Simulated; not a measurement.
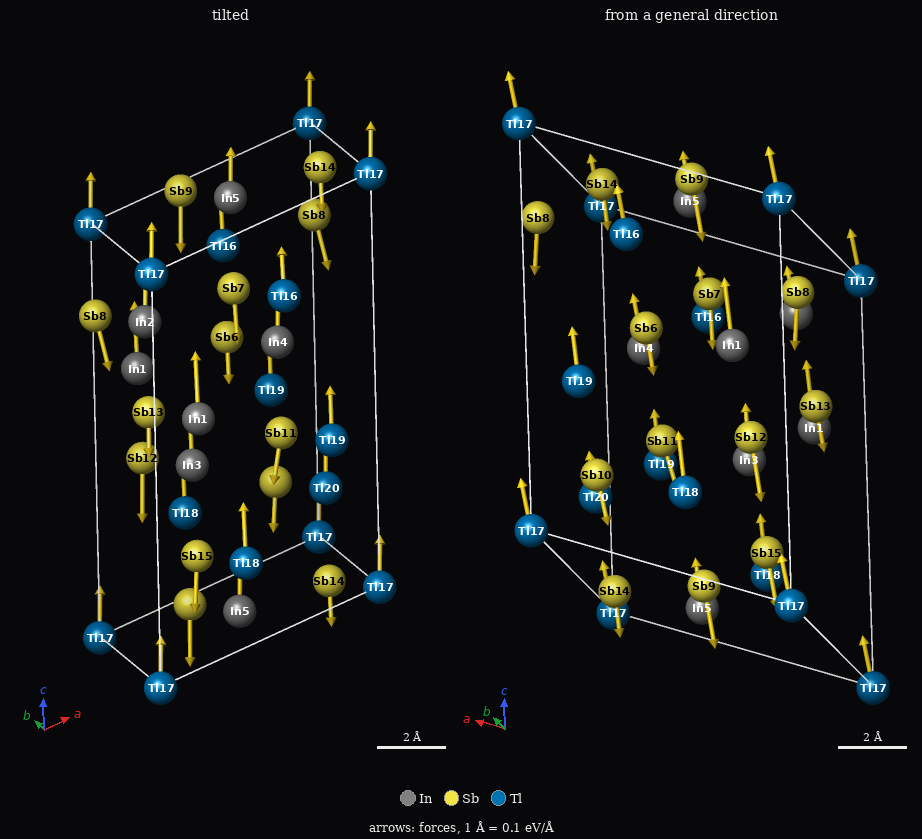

Spheres-only drawing of the structure, looking slightly off an axis and from a general direction. Lines trace the edges of the simulation cell. The arrows are the computed forces on the atoms.

System: TlInSb$_{2}$. Method used: unnamed code, DFT r2SCAN, scalar-relativistic, plane waves, PAW. It ran with a basis cut at 500 eV, k-point mesh 5×5×3, Gaussian smearing of 0.02 eV, no spin polarisation.

**Is this an equilibrium geometry?**

No. The atoms still feel forces of up to about 0.16 eV/Å, above a usual threshold of 0.01 to 0.03 eV/Å.

Its origin is a structure type filled with these elements by a generator (whether the compound takes this form wasn't checked). Earlier steps of the study, as a rule a relaxation of our own, may have changed the cell and positions, so they can lie some per cent off the listed ones. An electronic-structure calculation with the program was run on it.

The r2SCAN single point behind this (20 atoms in its input) took 7.4 min (wall time) on 4 threads of Arm Neoverse V1, with a peak memory of 6.5 GiB. The host was shared, so the time is rough. The program was a development build.
